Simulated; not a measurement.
C3H9Sb (SMILES C[Sb](C)C): the energy, rung by rung

The species is C3H9Sb (13 atoms), meant as a singlet with charge 0. SMILES: `C[Sb](C)C`. The shape is that of a PBE0-D4/def2-TZVP optimisation.

```xyz
13

C    -0.6271    1.6136   -0.5968
Sb    0.6526   -0.0785   -0.9867
C     1.5480   -0.0747    0.9757
C    -0.8467   -1.5479   -0.4910
H    -0.0315    2.5271   -0.5727
H    -1.1334    1.4861    0.3612
H    -1.3703    1.7029   -1.3901
H     0.7729    0.0022    1.7397
H     2.1124   -0.9961    1.1241
H     2.2309    0.7709    1.0663
H    -0.3828   -2.5311   -0.4027
H    -1.5983   -1.5868   -1.2805
H    -1.3268   -1.2877    0.4535
```

Each level gives the energy change with the Sb2–C4 bond stretched from 2.157 to 2.481 Å (eV). The values are calculated.

```
                                          level                    kind  program  value (eV)  CPU time (all runs)
   SVWN5/def2-SVP (core potential) (restricted)                     LDA  unnamed        0.44                9.6 s
  revPBE/def2-SVP (core potential) (restricted)                     GGA  unnamed        0.27                 14 s
  r2SCAN/def2-SVP (core potential) (restricted)                meta-GGA  unnamed        0.38                 21 s
   BHLYP/def2-SVP (core potential) (restricted)           global hybrid  unnamed        0.44                 18 s
 r2SCAN0/def2-SVP (core potential) (restricted)         hybrid meta-GGA  unnamed        0.45                 25 s
   HSE06/def2-SVP (core potential) (restricted)  range-separated hybrid  unnamed        0.41                 17 s
 wB97M-V/def2-SVP (core potential) (restricted)  range-separated hybrid  unnamed        0.47                 96 s
  B2PLYP/def2-SVP (core potential) (restricted)           double hybrid  unnamed        0.38                 23 s
RPA@PBE0/def2-SVP (core potential) (restricted)                     RPA  unnamed        0.38                 32 s
     MP2/def2-SVP (core potential) (restricted)     perturbation theory  unnamed        0.44                9.9 s
```

The first shape isn't each level's own minimum. The values span 0.27 to 0.47 eV. In the correlated wave-function rows the outer d shell of Sb is correlated, in sets not made for it. CPU times are rough (shared hosts): they show what a rung costs within a factor of a few.

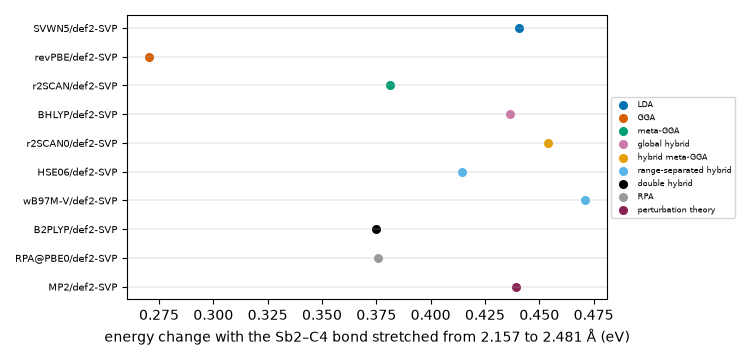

The values of the table, level by level.

Cost: 19 timed runs behind this (inputs of 13 atoms) took 4.8 to 50 s of wall time each (median 11 s), on one thread of Intel Xeon 6975P-C (Granite Rapids). Launch command of the longest: `dft run molecule.yaml --threads 1 --pin off --max-ram 3480MiB --events-out events.jsonl --progress --plain --runs-dir runs`. The machines were shared, and the program was a development build.
